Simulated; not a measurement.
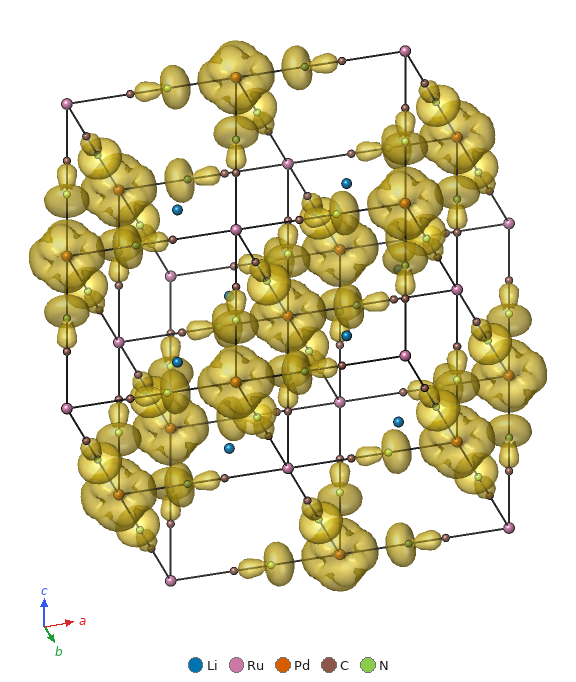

Figure 1: Li$_{2}$PdRuC$_{6}$N$_{6}$. Isosurfaces of the spin density at +0.03 (yellow) and −0.03 e/Å³ (cyan), seen at an oblique angle. Sticks mark near contacts.

Space group Fm-3m; a structure generated by program, which may or may not match a known phase; spin-polarised.

Theory: DFT PBE, scalar-relativistic, plane waves, PAW.

The density is the valence pseudo-density of a PAW calculation; it isn't the true density close to the nuclei.

> Which atoms carry the moments, and with what signs?

The largest spin moments sit on Pd: +1.3 μB (×4) in one cell of 64 atoms, with smaller moments on other sites: N (up to +0.05 μB): parallel main moments, as they must be, since the calculation's own cell holds one magnetic site. The cell of the calculation (16 atoms) carries 2.0 μB of net spin moment.

The PBE cell relaxation behind this (16 atoms in its input) took 1.7 min (wall time) on one thread of Intel Xeon Platinum 8488C (Sapphire Rapids), with a peak memory of 1 GiB. The host was shared, so the time is rough. The program was a development build.
